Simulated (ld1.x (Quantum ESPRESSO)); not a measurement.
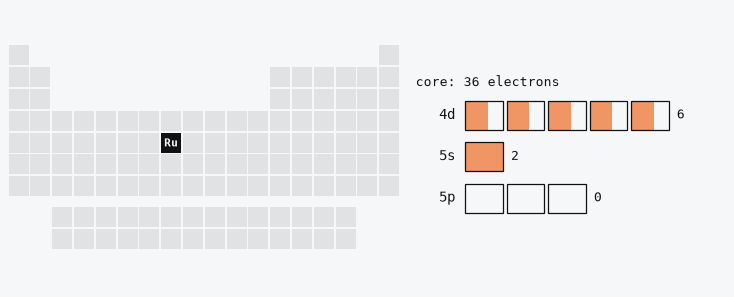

Figure 1. Left, the place of ruthenium in the periodic table; right, the valence shells of the reference configuration: a box for each of the 2l + 1 orbitals, shaded by the share of the shell that is filled, with the electron count at the right.

Pseudopotential generation for Ru

- system: ruthenium (Ru, Z = 44), core [Kr], reference valence 4d6 5s2 5p0, valence charge 8.
- method: PAW potential, BLYP, scalar-relativistic, made with ld1.x (Quantum ESPRESSO) 7.5

## Input file
```
 &input
   title='Ru', zed=44., rel=1, dft='BLYP', iswitch=3,
   config='[Kr] 4d6 5s2 5p0',
   nld=3, rlderiv=3.95, eminld=-3.0, emaxld=5.0, deld=0.02
 /
 &inputp
   pseudotype=3, lpaw=.true., tm=.true., lloc=-1, rcloc=3.25,
   nlcc=.true., new_core_ps=.true., rcore=1.00,
   which_augfun='BESSEL', rmatch_augfun=0.85,
   file_pseudopw='Ru.UPF', file_wfcaegen='ae.wfc', file_wfcncgen='nc.wfc', file_beta='beta', file_chi='chi', file_wfcusgen='us.wfc'
 /
6
5S  1  0   2.00   0.00  1.80  2.25  0.0
5S  1  0   0.00   1.40  1.80  2.25  0.0
5P  2  1   0.00   0.00  3.40  3.65  0.0
5P  2  1   0.00   0.40  3.40  3.65  0.0
4D  3  2   6.00   0.00  1.05  1.40  0.0
4D  3  2   0.00  -0.20  1.05  1.40  0.0
 &test
   configts(1)='4d6 5s2 5p0'
 /
```

Hardware: 1 CPU thread, shared host.

Launched with:
```bash
ld1.x < Ru.in > Ru.out
```

## The program's output
```
     Program LD1 v.7.5
     --------------------------- All-electron run ----------------------------

     Ru
     scalar relativistic calculation

     atomic number is 44.00
     dft =BLYP   lsd =0 sic =0 latt =0  beta=0.20 tr2=1.0E-14
     Exchange-correlation= BLYP
                           (   1   3   1   3   0   0   0)
     mesh =1233 r(mesh) = 101.06970 a.u. xmin = -7.00 dx = 0.01250
     1 Ry =  13.60569312 eV, c = 137.03599908

     n l     nl                  e(Ry)          e(Ha)          e(eV)
     1 0     1S 1( 2.00)     -1612.9231      -806.4615    -21944.9363
     2 0     2S 1( 2.00)      -232.1299      -116.0649     -3158.2876
     2 1     2P 1( 6.00)      -207.9468      -103.9734     -2829.2600
     3 0     3S 1( 2.00)       -41.0648       -20.5324      -558.7144
     3 1     3P 1( 6.00)       -33.1205       -16.5602      -450.6270
     4 0     4S 1( 2.00)        -5.8459        -2.9229       -79.5374
     4 1     4P 1( 6.00)        -3.6313        -1.8156       -49.4060
     3 2     3D 1(10.00)       -20.3323       -10.1662      -276.6352
     4 2     4D 1( 6.00)        -0.5511        -0.2756        -7.4982
     5 0     5S 1( 2.00)        -0.3762        -0.1881        -5.1184
     5 1     5P 1( 0.00)        -0.0967        -0.0483        -1.3156

     final scf error:  5.0E-15 reached in  29 iterations

     Etot =   -9062.502732 Ry,   -4531.251366 Ha, -123301.631100 eV

     Ekin =    9372.065072 Ry,    4686.032536 Ha,  127513.441294 eV
     Encl =  -21850.301748 Ry,  -10925.150874 Ha, -297288.500235 eV
     Eh   =    3683.246748 Ry,    1841.623374 Ha,   50113.124954 eV
     Exc  =    -267.512804 Ry,    -133.756402 Ha,   -3639.697113 eV

     normalization and overlap integrals

     s(1S/1S) =  1.000000  <r> =   0.0334  <r2> =    0.0015  r(max) =   0.0216
     s(2S/2S) =  1.000000  <r> =   0.1457  <r2> =    0.0250  r(max) =   0.1229
     s(2P/2P) =  1.000000  <r> =   0.1269  <r2> =    0.0197  r(max) =   0.0981
     s(3S/3S) =  1.000000  <r> =   0.4028  <r2> =    0.1858  r(max) =   0.3600
     s(3P/3P) =  1.000000  <r> =   0.4031  <r2> =    0.1890  r(max) =   0.3555
     s(4S/4S) =  1.000000  <r> =   1.0147  <r2> =    1.1671  r(max) =   0.9078
     s(4P/4P) =  1.000000  <r> =   1.1208  <r2> =    1.4405  r(max) =   0.9785
     s(3D/3D) =  1.000000  <r> =   0.3842  <r2> =    0.1768  r(max) =   0.3022
     s(4D/4D) =  1.000000  <r> =   1.6114  <r2> =    3.1965  r(max) =   1.1952
     s(5S/5S) =  1.000000  <r> =   3.2072  <r2> =   11.8638  r(max) =   2.6269
     s(5P/5P) =  1.000000  <r> =   4.7806  <r2> =   27.2916  r(max) =   3.6357

     ------------------------ End of All-electron run ------------------------

     --------------------- Generating PAW atomic setup --------------------

      Generating local potential from pseudized AE potential:
      Matching radius rcloc =   3.2500

      Local pseudo, rcloc= 3.290 Estimated cut-off energy=     2.28 Ry

      Computing core charge for nlcc:

       r > 1.00 : true rho core
      Core charge pseudized with two Bessel functions
      Integrated core pseudo-charge :  11.21
      Wfc-us  5S rcutus= 2.261  Estimated cut-off energy=    23.62 Ry
      Wfc-us  5S rcutus= 2.261  Estimated cut-off energy=    10.63 Ry
      Wfc-us  5P rcutus= 3.636  Estimated cut-off energy=     5.66 Ry
      Wfc-us  5P rcutus= 3.636  Estimated cut-off energy=     6.84 Ry
      Wfc-us  4D rcutus= 1.406  Estimated cut-off energy=    57.08 Ry
      Wfc-us  4D rcutus= 1.406  Estimated cut-off energy=    57.91 Ry

     Required augmentation: BESSEL   radius:    0.850000
     Suggested rho cutoff for augmentation: 136.51 Ry

 %%%%%%%%%%%%%%%%%%%%%%%%%%%%%%%%%%%%%%%%%%%%%%%%%%%%%%%%%%%%%%%%%%%%%%%%%%%%%%
     Error in routine new_paw_hamiltonian (1):
     negative rho
 %%%%%%%%%%%%%%%%%%%%%%%%%%%%%%%%%%%%%%%%%%%%%%%%%%%%%%%%%%%%%%%%%%%%%%%%%%%%%%

     stopping ...
```

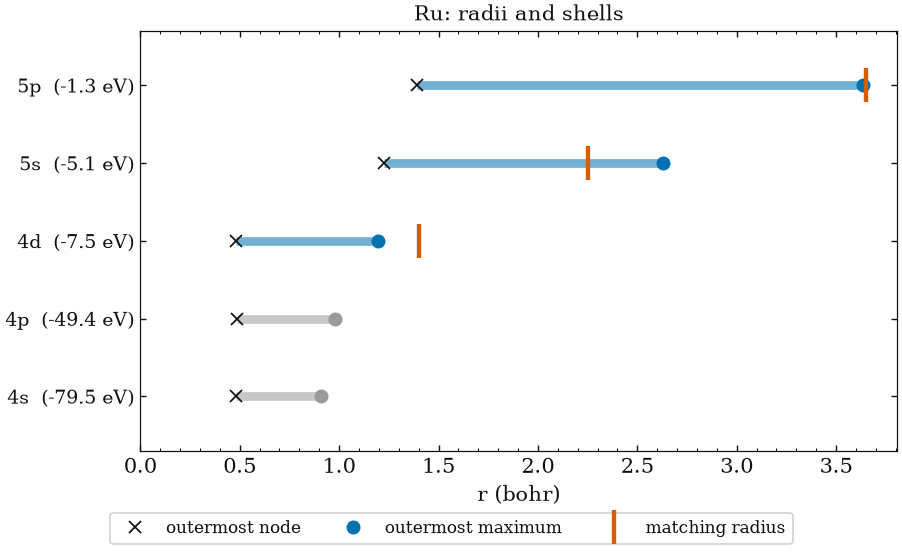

Figure 2. Outer shells of the all-electron reference atom: each bar runs from the outermost node (or the nucleus) to the outermost maximum of u(r); the tick is the radius chosen for the pseudo-wave. Shells without a tick have no pseudo-wave of their own. Levels, nodes and maxima are from ld1.x, scalar-relativistic.

- Radii against the shells: 4d: 1.40 bohr, outside the maximum; 5s: 2.25 bohr, between node and maximum; 5p: 3.65 bohr, outside the maximum.

## What the run reported

- outcome: ended with an error

## What went wrong

The generator stopped with the message “new_paw_hamiltonian: negative rho”. In words: the spherical valence density built from the smooth waves and the augmentation charge turned negative at some radius.

Run time: the calculation behind this lasted 0.14 s of wall time on one thread (processor not recorded).
